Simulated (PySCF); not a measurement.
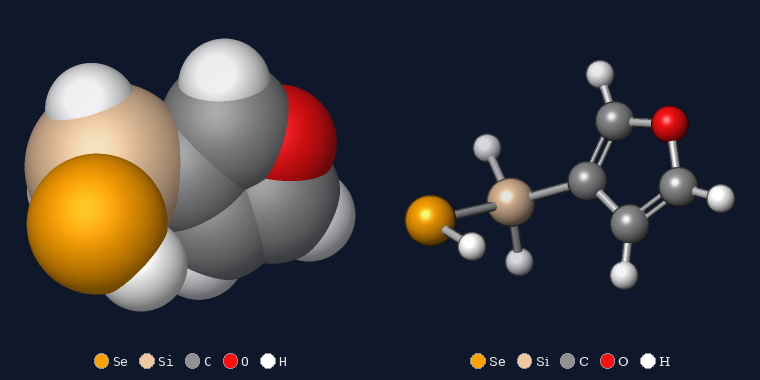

Both panels show the same species.

The computed structure is the end point of a GFN2-xTB optimisation. No frequency run is at hand to confirm it as a minimum.

Question: Which formula does it have?

Answer: C4H6OSeSi, 13 atoms: 4 carbon, 6 hydrogen, 1 oxygen, 1 selenium and 1 silicon.

Question: What is the point group of this geometry?

Answer: C1.

Question: Write the SMILES.

Answer: [SeH][SiH2]c1ccoc1

Question: Does it have rings?

Answer: Independent rings (smallest set): 1 of 5 members, 1 of them aromatic.

Question: Count the bonded pairs by element.

Answer: 3 C–C, 3 C–H, 2 C–O, 2 Si–H, 1 Se–Si, 1 C–Si, 1 Se–H.

The parts below concern this one geometry. Atoms keep their numbers from picture to picture.

### Geometry

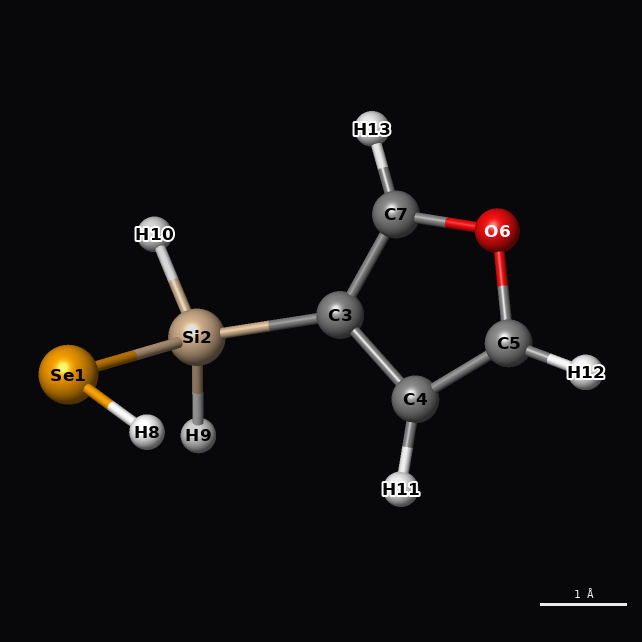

Atoms carry their numbers in the input. No frequency run is at hand to confirm it as a minimum.

What are the angles Se1–Si2–C3, Si2–Se1–H8, Si2–C3–C4, Si2–C3–C7, C3–C4–C5, C3–C4–H11, C4–C3–C7, C4–C5–O6, C4–C5–H12, C5–C4–H11, C5–O6–C7, O6–C5–H12?

```json
{"angle": "Se1–Si2–C3", "degrees": "109.0"}
{"angle": "Si2–Se1–H8", "degrees": "96.0"}
{"angle": "Si2–C3–C4", "degrees": "127.5"}
{"angle": "Si2–C3–C7", "degrees": "127.8"}
{"angle": "C3–C4–C5", "degrees": "106.4"}
{"angle": "C3–C4–H11", "degrees": "126.5"}
{"angle": "C4–C3–C7", "degrees": "104.7"}
{"angle": "C4–C5–O6", "degrees": "110.5"}
{"angle": "C4–C5–H12", "degrees": "132.1"}
{"angle": "C5–C4–H11", "degrees": "127.1"}
{"angle": "C5–O6–C7", "degrees": "106.9"}
{"angle": "O6–C5–H12", "degrees": "117.3"}
```

### Dipole moment

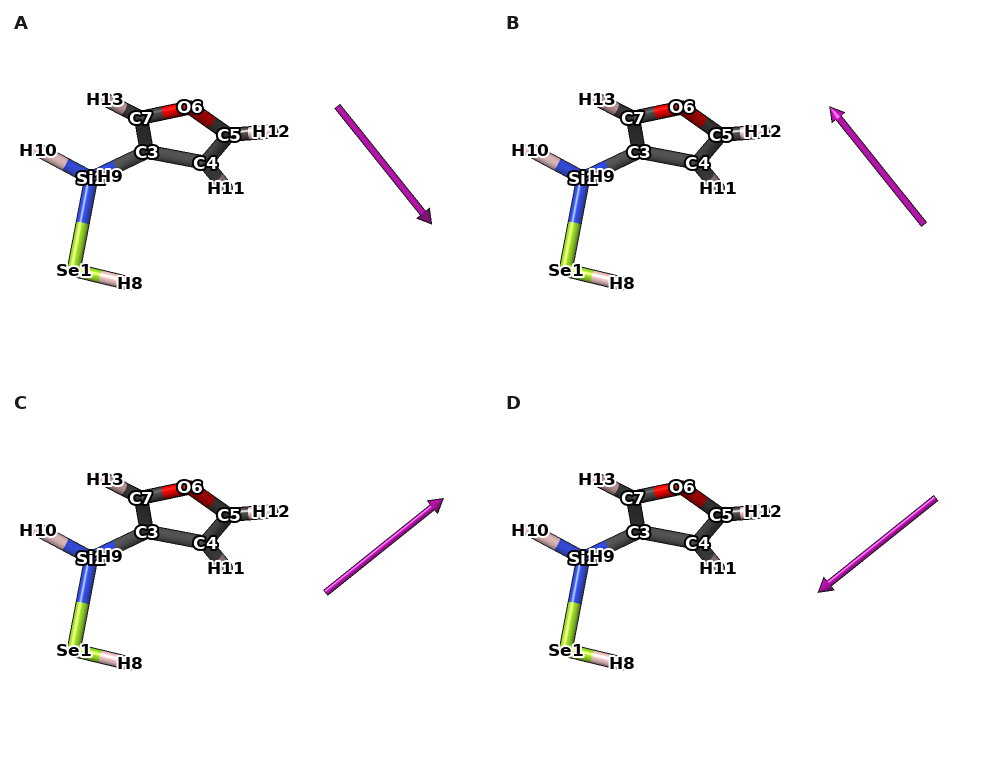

The same molecule four times, each with an arrow. No frequency run is at hand to confirm it as a minimum. Properties computed with B3LYP/pcJ-1 (pcSseg-1 on Se), gas phase (PySCF 2.14.0).

Question: Which arrow points along the dipole moment, from the negative to the positive end?

Answer: C. The dipole moment is 1.65 D; it points from the side of Se1 to the side of H12 (the outermost atoms at the two ends).

### Spin–spin coupling

No frequency run is at hand to confirm it as a minimum. Method: B3LYP/pcJ-1 (pcSseg-1 on Se) indirect spin-spin coupling, non-relativistic, gas phase (PySCF 2.14.0). Isotopes: 13C, 1H, 17O, 29Si.

Give the spin–spin coupling constants of these pairs, with the number of bonds between them: Si2/C3, Si2/H10, Si2/H9, Si2/H8, Si2/C4, Si2/C7, Si2/H11, Si2/C5, Si2/H13.

```json
{"pair": "Si2, C3", "bonds apart": "1", "J (Hz)": "−76.0"}
{"pair": "Si2, H10", "bonds apart": "1", "J (Hz)": "−239.5"}
{"pair": "Si2, H9", "bonds apart": "1", "J (Hz)": "−247.0"}
{"pair": "Si2, H8", "bonds apart": "2", "J (Hz)": "3.9"}
{"pair": "Si2, C4", "bonds apart": "2", "J (Hz)": "−6.3"}
{"pair": "Si2, C7", "bonds apart": "2", "J (Hz)": "−12.1"}
{"pair": "Si2, H11", "bonds apart": "3", "J (Hz)": "−3.6"}
{"pair": "Si2, C5", "bonds apart": "3", "J (Hz)": "−6.8"}
{"pair": "Si2, H13", "bonds apart": "3", "J (Hz)": "−2.2"}
```

### Quadrupole coupling

No frequency run is at hand to confirm it as a minimum. Electric field gradients from the ground-state density, B3LYP/pcJ-1 (pcSseg-1 on Se) (PySCF 2.14.0), non-relativistic apart from any core potentials.

Give the largest field-gradient component, the quadrupole coupling constant and the asymmetry for 17O at O6 (Q = −25.6 mb), 2H at H8 (Q = 2.86 mb), 2H at H9 (Q = 2.86 mb), 2H at H10 (Q = 2.86 mb), 2H at H11 (Q = 2.86 mb).

| atom | V_zz (a.u.) | e²qQ/h (MHz) | η |
| --- | --- | --- | --- |
| O6 | 1.395 | −8.39 | 0.09 |
| H8 | 0.227 | 0.152 | 0.13 |
| H9 | 0.158 | 0.106 | 0.03 |
| H10 | 0.162 | 0.109 | 0.02 |
| H11 | 0.338 | 0.227 | 0.08 |

The geometry is semi-empirical. Around Se, Si such bond lengths and angles can be off by a tenth of an ångström or more and by several degrees, and values that hang on the shape move with them.

The PySCF run behind this (13 atoms in its input) took 67 s (wall time) on one thread of Arm Neoverse V1, with a peak memory of 1.1 GiB. The host was shared, so the time is rough.
